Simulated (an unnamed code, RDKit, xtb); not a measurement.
**C3H7FN2Si2: ranking a sample of isomers**

A sample of isomers of C3H7FN2Si2 is drawn. Aim: find which of them has the lowest free energy at 298.15 K, then its properties. The sample is small against all isomers, and the most stable one of this formula need not be in it.

Plan: many cheap relaxations first (GFN2-xTB), then density-functional screening, relaxation at PBE-D3(BJ)/def2-SVP, vibrations (at GFN2-xTB) and a final energy. The numbers are computed, not measured.

## (1) Possible bonding patterns

Isomers were taken from a list of plausible structures; this is a sample, not all of them. That gives 5 candidates.

Candidates are built by distance geometry, with a force field where one applies, in up to four conformers (letters a to d).

## (2) First filter: tight binding

All 10 starts are relaxed the same way. One of them, c592a (taken from a list of plausible isomers, embedded by distance geometry and MMFF94), in full:

Input file start.xyz:

```xyz
15
c592a
C     -2.174227    -0.224167    -1.714107
C      1.096356     0.718682     0.967146
C     -0.410472     0.628942     0.712044
F     -0.845532    -0.522639     1.234515
N     -3.135051    -0.766268    -2.058907
N      0.812412     0.193712    -1.875292
Si    -0.661311     0.701080    -1.171918
Si     1.889124    -0.154259    -0.587742
H     -0.747762     2.127112    -1.526361
H      1.198207     1.020372    -2.474256
H      1.858264    -1.597437    -0.410996
H      3.206822     0.448550    -0.890475
H      1.392982     0.189012     1.889239
H      1.431703     1.739176     0.955474
H     -0.915851     1.446236     1.269875
```

Started as:

```bash
$ xtb start.xyz --gfn 2 --opt
```

The program printed, shortened:

```text
* xtb version 6.7.1
[...]
          :  # basis functions                  51          :
[...]
          :  # electrons                        44          :
[...]
          :  Hamiltonian                  GFN2-xTB          :
[...]
          :  net charge                          0          :
          :  unpaired electrons                  0          :
[...]
   *** convergence criteria satisfied after 15 iterations ***
[...]
   *** GEOMETRY OPTIMIZATION CONVERGED AFTER 22 ITERATIONS ***
[...]
   *** convergence criteria satisfied after 3 iterations ***
[...]
         ::                     SUMMARY                     ::
         :::::::::::::::::::::::::::::::::::::::::::::::::::::
         :: total energy             -24.012045925035 Eh    ::
         :: gradient norm              0.000791585360 Eh/a0 ::
         :: HOMO-LUMO gap              3.799233858305 eV    ::
         ::.................................................::
         :: SCC energy               -24.297408242295 Eh    ::
         :: -> isotropic ES            0.060868112738 Eh    ::
         :: -> anisotropic ES          0.003738414855 Eh    ::
         :: -> anisotropic XC          0.013884375636 Eh    ::
         :: -> dispersion             -0.012572640473 Eh    ::
         :: repulsion energy           0.285362317259 Eh    ::
         :: add. restraining           0.000000000000 Eh    ::
         :: total charge               0.000000000000 e     ::
         :::::::::::::::::::::::::::::::::::::::::::::::::::::
[...]
        22        2.0000           -0.3952619             -10.7556 (HOMO)
        23                         -0.2556426              -6.9564 (LUMO)
[...]
     #   Z          covCN         q      C6AA      α(0)
     1   6          1.790     0.011    30.931     8.989
     2   6          3.727    -0.170    23.930     6.984
     3   6          3.582     0.039    20.612     6.590
     4   9          0.792    -0.281    12.104     4.110
     5   7          0.911    -0.189    25.096     7.245
     6   7          2.500    -0.424    31.110     8.283
     7  14          3.737     0.516    96.623    18.816
     8  14          3.770     0.508    96.718    18.819
     9   1          0.918    -0.068     4.569     3.343
    10   1          0.861     0.148     1.413     1.862
    11   1          0.919    -0.065     4.482     3.311
    12   1          0.918    -0.089     5.190     3.563
    13   1          0.925     0.033     2.547     2.496
    14   1          0.925     0.020     2.731     2.584
[...]
     #   Z sym  total        # sym  WBO       # sym  WBO       # sym  WBO
 ---------------------------------------------------------------------------
     1   6      3.889 --     5      2.934     7      0.842
     2   6      3.973 --     3      1.029    13      0.984    14      0.983
                             8      0.882
     3   6      3.862 --     2      1.029    15      0.982     4      0.926
                             7      0.819
     4   9      0.988 --     3      0.926
     5   7      3.026 --     1      2.934
     6   7      3.311 --     7      1.127     8      1.006    10      0.967
     7  14      3.737 --     6      1.127     9      0.866     1      0.842
                             3      0.819
     8  14      3.666 --     6      1.006    11      0.883     2      0.882
                            12      0.878
     9   1      0.995 --     7      0.866
[...]
molecular dipole:
                 x           y           z       tot (Debye)
 q only:        1.390       0.899      -0.515
   full:        1.585       1.255      -0.053       5.140
molecular quadrupole (traceless):
[...]
          | TOTAL ENERGY              -24.012045925035 Eh   |
          | GRADIENT NORM               0.000791585360 Eh/α |
          | HOMO-LUMO GAP               3.799233858305 eV   |
           -------------------------------------------------
[...]
```

## (3) Distinct minima at GFN2-xTB

10 of the 10 relaxations converged. 10 distinct structures remain:

```
label  start                     SMILES after     spin  energy (kcal/mol)
c514a  drawn         Fc1cc([SiH3])n([SiH3])n1  singlet                0.0
c440a  drawn  N#C[C@@H]1[SiH2]N[SiH2][C@@H]1F  singlet               10.4
c440b  drawn  N#C[C@@H]1[SiH2]N[SiH2][C@@H]1F  singlet               10.6
c163a  drawn      N#C[C@@]1(F)C[SiH2]N[SiH2]1  singlet               12.0
c163b  drawn      N#C[C@@]1(F)C[SiH2]N[SiH2]1  singlet               12.3
c592a  drawn      N#C[Si@@H]1N[SiH2]C[C@@H]1F  singlet               23.4
c082a  drawn    N#C[C@@H](F)/C=N\[SiH2][SiH3]  singlet               54.3
c082d  drawn    N#C[C@@H](F)/C=N\[SiH2][SiH3]  singlet               55.1
c082b  drawn    N#C[C@@H](F)/C=N\[SiH2][SiH3]  singlet               55.3
c082c  drawn    N#C[C@@H](F)/C=N\[SiH2][SiH3]  singlet               55.3
```

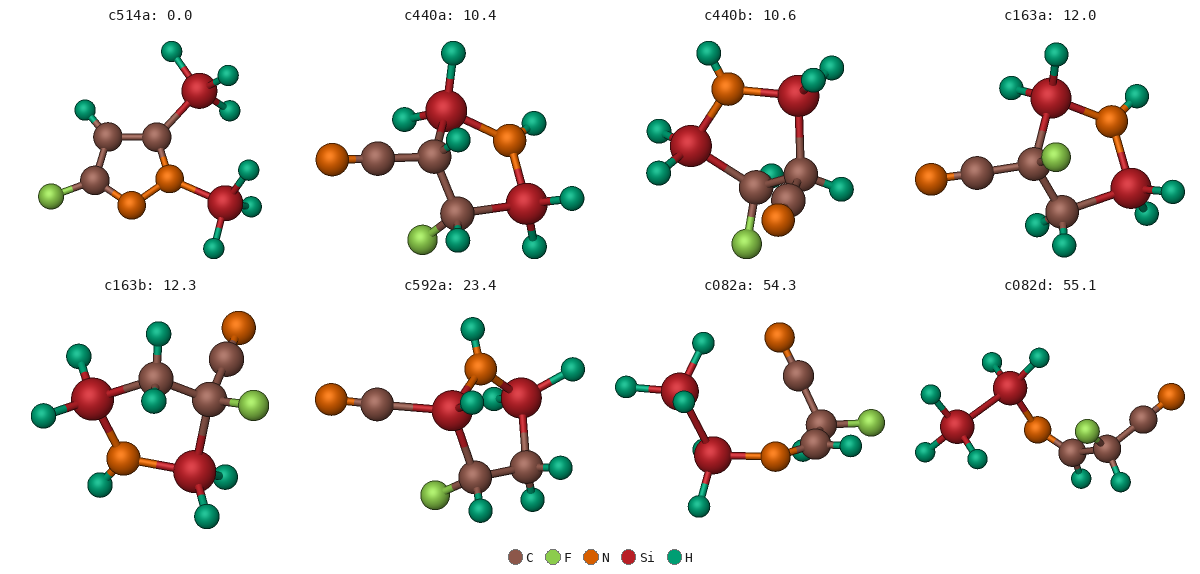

The 8 lowest minima that did not fall apart, with their GFN2-xTB energies in kcal/mol.

## (4) Screening with a density functional

A choice of the minima (the low ones first, few conformers of a pattern, up to a cap) and the lowest that fell apart get a single point at r2SCAN-D4/def2-SVP on the tight-binding geometry, and one at HF/STO-3G for comparison. The lowest singlets are also tried as triplets at the same geometry (label ending in t). The first, c514a:

Input file input.yaml:

```yaml
crystal:
  periodic: [false, false, false]
  atoms:
    - symbol: C
      position_ang: [-1.374045, 1.996608, -0.672249]
    - symbol: C
      position_ang: [-0.035561, 2.112346, -1.071555]
    - symbol: C
      position_ang: [0.536808, 0.919193, -0.678105]
    - symbol: F
      position_ang: [-2.331503, 2.905163, -0.836949]
    - symbol: "N"
      position_ang: [-0.448314, 0.185142, -0.090463]
    - symbol: "N"
      position_ang: [-1.617939, 0.848080, -0.089526]
    - symbol: Si
      position_ang: [2.306202, 0.340204, -0.875097]
    - symbol: Si
      position_ang: [-0.453494, -1.418348, 0.633627]
    - symbol: H
      position_ang: [0.427870, 2.939655, -1.566641]
    - symbol: H
      position_ang: [2.867861, 0.053317, 0.447455]
    - symbol: H
      position_ang: [2.325798, -0.870418, -1.700300]
    - symbol: H
      position_ang: [3.048674, 1.418080, -1.526297]
    - symbol: H
      position_ang: [0.526777, -1.395483, 1.721407]
    - symbol: H
      position_ang: [-0.038934, -2.356485, -0.411225]
    - symbol: H
      position_ang: [-1.826360, -1.590421, 1.076077]
basis:
  gaussian:
    orbitals: def2-SVP
hamiltonian:
  xc: {name: r2SCAN}
  dispersion: d4
scf:
  lower_state_search: "off"
```

Started as:

```bash
$ dft run input.yaml --threads 4 --pin off --max-ram 7830MiB --events-out events.jsonl --progress --plain --runs-dir runs
```

The program printed, shortened:

```text
Warning: RAYON_NUM_THREADS=4 ignored (pool sized by the plan → 4); use --threads N
Functional definition: r2SCAN
  name "r2SCAN"
[...]
1764 factors; their error is unknown
[...]
mean field -24658.60787157 eV, -906.1871250754 hartree, gradient 3.0e-6 eV, S^2 0.000000; 0 other end points of the search recorded, 0 dependent functions left out
reference -24658.60788282 eV, -906.1871254890 hartree; 38, 38 occupied and 117, 117 virtual orbitals, 1764 factors
Total energy: -24658.72849656 eV, -906.1915579620 hartree
Checks for a lower state left out: stability, starts, cluster_reference, orbital_swaps, neighbouring_geometries, increment
```

It took 2.4 s on 4 threads of Arm Neoverse V1, shared host; peak memory 0.22 GiB.

Relative energies in kcal/mol, each column from its lowest structure that stays in one piece:

```
 label                           SMILES     spin  GFN2-xTB  HF/STO-3G  r2SCAN-D4/def2-SVP
 c592a      N#C[Si@@H]1N[SiH2]C[C@@H]1F  singlet      23.4        0.0                 0.0
 c440a  N#C[C@@H]1[SiH2]N[SiH2][C@@H]1F  singlet      10.4       19.6                11.4
 c163a      N#C[C@@]1(F)C[SiH2]N[SiH2]1  singlet      12.0       19.5                12.1
 c440b  N#C[C@@H]1[SiH2]N[SiH2][C@@H]1F  singlet      10.6       19.3                12.4
 c163b      N#C[C@@]1(F)C[SiH2]N[SiH2]1  singlet      12.3       19.1                12.7
 c514a         Fc1cc([SiH3])n([SiH3])n1  singlet       0.0       43.6                35.1
c592at      N#C[Si@@H]1N[SiH2]C[C@@H]1F  triplet         –          –               124.6
c440at  N#C[C@@H]1[SiH2]N[SiH2][C@@H]1F  triplet         –          –               142.5
c163at      N#C[C@@]1(F)C[SiH2]N[SiH2]1  triplet         –          –               143.1
```

## (5) Relaxing the best candidates

3 candidates are relaxed at PBE-D3(BJ)/def2-SVP (chosen among the lowest in one piece). The first, c592a:

Input file input.yaml:

```yaml
crystal:
  periodic: [false, false, false]
  atoms:
    - symbol: C
      position_ang: [-2.146167, -0.080879, -1.756523]
    - symbol: C
      position_ang: [1.123311, 0.693611, 0.956464]
    - symbol: C
      position_ang: [-0.384351, 0.659654, 0.722993]
    - symbol: F
      position_ang: [-0.860394, -0.603914, 1.066757]
    - symbol: N
      position_ang: [-3.027868, -0.685782, -2.165660]
    - symbol: "N"
      position_ang: [0.784946, 0.329912, -1.710754]
    - symbol: Si
      position_ang: [-0.718111, 0.953453, -1.144236]
    - symbol: Si
      position_ang: [1.994865, -0.116748, -0.532031]
    - symbol: H
      position_ang: [-0.971997, 2.356568, -1.482304]
    - symbol: H
      position_ang: [0.949842, 0.180315, -2.690891]
    - symbol: H
      position_ang: [2.122173, -1.568973, -0.418484]
    - symbol: H
      position_ang: [3.257530, 0.538152, -0.877320]
    - symbol: H
      position_ang: [1.352938, 0.208989, 1.905392]
    - symbol: H
      position_ang: [1.426455, 1.736956, 1.047277]
    - symbol: H
      position_ang: [-0.907506, 1.346789, 1.397560]
basis:
  gaussian:
    orbitals: def2-SVP
hamiltonian:
  xc: pbe
  dispersion: d3bj
scf:
  lower_state_search: "off"
relax:
  f_tol: 0.006
```

Started as:

```bash
$ dft run input.yaml --threads 4 --pin off --max-ram 7830MiB --events-out events.jsonl --progress --plain --runs-dir runs
```

The program printed, shortened:

```text
Warning: RAYON_NUM_THREADS=4 ignored (pool sized by the plan → 4); use --threads N
[...]
Functional definition: PBE
  name "PBE"
[...]
1764 factors; their error is unknown
[...]
mean field -24647.68845675 eV, -905.7858439824 hartree, gradient 4.2e-6 eV, S^2 0.000000; 0 other end points of the search recorded, 0 dependent functions left out
[...]
reference -24647.68849624 eV, -905.7858454335 hartree; 38, 38 occupied and 117, 117 virtual orbitals, 1764 factors
relax step   1: F+E_penalty+E_count = -24648.13512602 eV  Δ(F+E_penalty+E_count) = +0.000e0 eV  max|allowed force component| = 2.756e0 eV/Å  Δτ_max = 0.0000 Å  (22 SCF iters, accepted)
[...]
relax step   3: F+E_penalty+E_count = -24648.33785078 eV  Δ(F+E_penalty+E_count) = -1.231e-2 eV  max|allowed force component| = 9.953e-2 eV/Å  Δτ_max = 0.0445 Å  (22 SCF iters, accepted)
[...]
Atom 6 at    -0.698108     0.957146    -1.145319 Å, force     0.000341     0.000121     0.000776 eV/Å
Atom 7 at     1.986680    -0.105329    -0.521226 Å, force    -0.000128    -0.000119    -0.000207 eV/Å
Atom 8 at    -0.984728     2.387650    -1.505040 Å, force    -0.000055     0.000016    -0.000136 eV/Å
Atom 9 at     0.952262     0.137940    -2.755101 Å, force    -0.000184    -0.000147     0.000664 eV/Å
Atom 10 at     2.182303    -1.587465    -0.353909 Å, force     0.000216     0.000120     0.000052 eV/Å
Atom 11 at     3.330373     0.510159    -0.808554 Å, force     0.000129     0.000095     0.000018 eV/Å
Atom 12 at     1.375581     0.277011     1.943732 Å, force     0.000407    -0.000210     0.000322 eV/Å
Atom 13 at     1.415639     1.791014     0.990775 Å, force     0.000167    -0.000001     0.000145 eV/Å
Atom 14 at    -0.977988     1.270049     1.421112 Å, force     0.000161    -0.000027     0.000489 eV/Å
Dipole moment:     0.736955     0.550044     0.161878 e Å
Checks for a lower state left out: stability, starts, cluster_reference, orbital_swaps, neighbouring_geometries, increment
```

Wall time 15 s (4 threads of Arm Neoverse V1, shared host); peak memory 0.22 GiB.

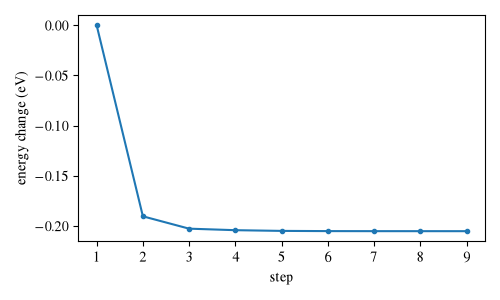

Energy along the run, all evaluated steps.

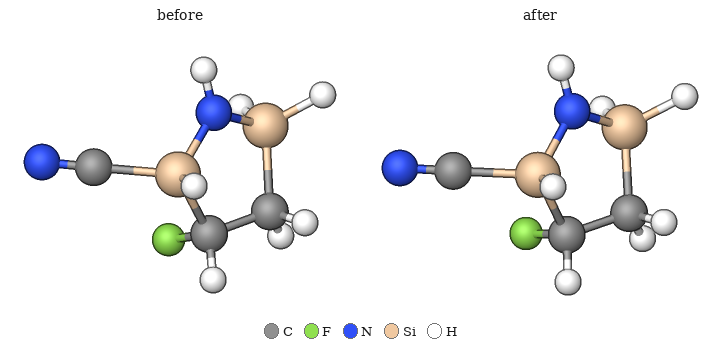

Before and after, at one scale.

After the run. Bond lengths: C2–C3 1.533 Å, C3–F4 1.407 Å, C1–N5 1.174 Å, C1–Si7 1.867 Å, C3–Si7 1.927 Å, N6–Si7 1.739 Å, C2–Si8 1.909 Å, N6–Si8 1.768 Å, Si7–H9 1.503 Å, N6–H10 1.023 Å, Si8–H11 1.504 Å, Si8–H12 1.506 Å, C2–H13 1.110 Å, C2–H14 1.112 Å, C3–H15 1.112 Å. Some angles: C2–C3–F4 108.5°, C2–C3–Si7 106.8°, F4–C3–Si7 106.1°, C3–C2–Si8 107.7°, N5–C1–Si7 179.0°, C1–Si7–C3 109.5°, C1–Si7–N6 112.3°, C3–Si7–N6 98.4°, Si7–N6–Si8 114.8°, C2–Si8–N6 97.7°.

## (6) The relaxed candidates

```
label     spin  r2SCAN-D4/def2-SVP (kcal/mol)  PBE-D3(BJ)/def2-SVP, relaxed (kcal/mol)  time
c592a  singlet                            0.0                                      0.0  15 s
c440a  singlet                           11.4                                      9.9  16 s
c163a  singlet                           12.1                                     10.4  14 s
```

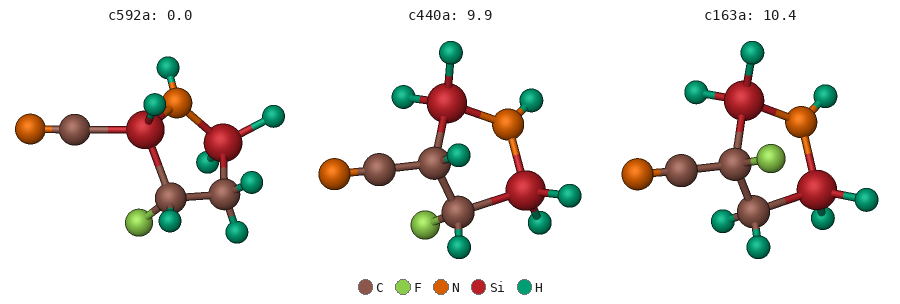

The relaxed structures, with energies at PBE-D3(BJ)/def2-SVP in kcal/mol.

## (7) Are they minima? Harmonic frequencies

The lowest few in one piece go on as finalists. In this search the thermal terms come from GFN2-xTB at its own nearest minimum. The first, c592a:

Input file start.xyz:

```xyz
15
c592a
C     -2.181623    -0.016615    -1.725818
C      1.112721     0.721737     0.961222
C     -0.399375     0.619986     0.728104
F     -0.797788    -0.710735     0.953686
N     -3.116150    -0.616551    -2.105828
N      0.795867     0.312106    -1.759596
Si    -0.698108     0.957146    -1.145319
Si     1.986680    -0.105329    -0.521226
H     -0.984728     2.387650    -1.505040
H      0.952262     0.137940    -2.755101
H      2.182303    -1.587465    -0.353909
H      3.330373     0.510159    -0.808554
H      1.375581     0.277011     1.943732
H      1.415639     1.791014     0.990775
H     -0.977988     1.270049     1.421112
```

Started as:

```bash
$ xtb start.xyz --gfn 2 --ohess tight
```

The program printed, shortened:

```text
* xtb version 6.7.1
[...]
          :  # basis functions                  51          :
[...]
          :  # electrons                        44          :
[...]
          :  Hamiltonian                  GFN2-xTB          :
[...]
          :  net charge                          0          :
          :  unpaired electrons                  0          :
[...]
   *** convergence criteria satisfied after 14 iterations ***
[...]
   *** GEOMETRY OPTIMIZATION CONVERGED AFTER 12 ITERATIONS ***
[...]
   *** convergence criteria satisfied after 3 iterations ***
[...]
         ::                     SUMMARY                     ::
         :::::::::::::::::::::::::::::::::::::::::::::::::::::
         :: total energy             -24.012050811968 Eh    ::
         :: gradient norm              0.000203901246 Eh/a0 ::
         :: HOMO-LUMO gap              3.796262981245 eV    ::
         ::.................................................::
         :: SCC energy               -24.297485131662 Eh    ::
         :: -> isotropic ES            0.060871875027 Eh    ::
         :: -> anisotropic ES          0.003750558224 Eh    ::
         :: -> anisotropic XC          0.013870186742 Eh    ::
         :: -> dispersion             -0.012574279191 Eh    ::
         :: repulsion energy           0.285434319694 Eh    ::
         :: add. restraining           0.000000000000 Eh    ::
         :: total charge              -0.000000000000 e     ::
         :::::::::::::::::::::::::::::::::::::::::::::::::::::
[...]
        22        2.0000           -0.3952159             -10.7544 (HOMO)
        23                         -0.2557059              -6.9581 (LUMO)
[...]
molecular dipole:
                 x           y           z       tot (Debye)
 q only:        1.390       0.897      -0.511
   full:        1.586       1.246      -0.050       5.128
molecular quadrupole (traceless):
[...]
          | TOTAL ENERGY              -24.012050811970 Eh   |
          | TOTAL ENTHALPY            -23.905119465014 Eh   |
          | TOTAL FREE ENERGY         -23.951453992996 Eh   |
          | GRADIENT NORM               0.000203850213 Eh/α |
[...]
```

## (8) Thermal terms of the finalists

As xtb prints them, at 298.15 K, with its own treatment of low modes:

```
label                           SMILES     spin  lowest mode (cm⁻¹)  zero-point (kcal/mol)  G − E (kcal/mol)
c592a      N#C[Si@@H]1N[SiH2]C[C@@H]1F  singlet                  54                   60.2              38.0
c440a  N#C[C@@H]1[SiH2]N[SiH2][C@@H]1F  singlet                  66                   58.9              37.1
c163a      N#C[C@@]1(F)C[SiH2]N[SiH2]1  singlet                  68                   58.6              36.8
```

## (9) Energies at the top level

Single points at CCSD(T)/def2-SVP + MP2/def2-TZVPP - MP2/def2-SVP on the refined geometries decide the order.

c592a, CCSD(T)/def2-SVP:

Input file input.yaml:

```yaml
crystal:
  periodic: [false, false, false]
  atoms:
    - symbol: C
      position_ang: [-2.181623, -0.016615, -1.725818]
    - symbol: C
      position_ang: [1.112721, 0.721737, 0.961222]
    - symbol: C
      position_ang: [-0.399375, 0.619986, 0.728104]
    - symbol: F
      position_ang: [-0.797788, -0.710735, 0.953686]
    - symbol: N
      position_ang: [-3.116150, -0.616551, -2.105828]
    - symbol: N
      position_ang: [0.795867, 0.312106, -1.759596]
    - symbol: Si
      position_ang: [-0.698108, 0.957146, -1.145319]
    - symbol: Si
      position_ang: [1.986680, -0.105329, -0.521226]
    - symbol: H
      position_ang: [-0.984728, 2.387650, -1.505040]
    - symbol: H
      position_ang: [0.952262, 0.137940, -2.755101]
    - symbol: H
      position_ang: [2.182303, -1.587465, -0.353909]
    - symbol: H
      position_ang: [3.330373, 0.510159, -0.808554]
    - symbol: H
      position_ang: [1.375581, 0.277011, 1.943732]
    - symbol: H
      position_ang: [1.415639, 1.791014, 0.990775]
    - symbol: H
      position_ang: [-0.977988, 1.270049, 1.421112]
basis:
  gaussian:
    orbitals: def2-SVP
total_charge: 0
magnetization:
  spin_polarized: false
correlation:
  method: ccsd_t
  frozen_orbitals: {H: 0, "N": 1, F: 1, Si: 5, C: 1}
```

Started as:

```bash
$ dft run input.yaml --threads 4 --pin off --max-ram 7830MiB --events-out events.jsonl --progress --plain --runs-dir runs
```

The program printed, shortened:

```text
Warning: RAYON_NUM_THREADS=4 ignored (pool sized by the plan → 4); use --threads N
Functional definition: HF
  name "HF"
[...]
1546 factors; integrals over basis functions are off by at most 1.3e-3 eV
[...]
mean field -24585.44292808 eV, -903.4983629951 hartree, gradient 1.9e-6 eV, S^2 0.000000; 0 other end points of the search recorded, 0 dependent functions left out
16 core orbitals not correlated: weight in the atoms' cores, before any rotation towards them, 1.000 or more for the frozen orbitals, at most 0.000 for the correlated occupied ones
reference -24585.44292808 eV, -903.4983629951 hartree; 22, 22 occupied and 117, 117 virtual orbitals, 1546 factors
second order -29.63608363 eV of doubles, -0.00000000 eV of singles
cycle   1  -30.14166110 eV  change   -5.1e-1 eV  update   1.4e-1
[...]
cycle   9  -31.24564077 eV  change   -2.0e-5 eV  update   2.4e-5
perturbative correction -1.04300403 eV, -0.0383296912 hartree
Total energy: -24617.73157288 eV, -904.6849488055 hartree
```

Wall time 42 s (4 threads of Arm Neoverse V1, shared host); peak memory 1.5 GiB.

(Continued in part 2 of 2.)
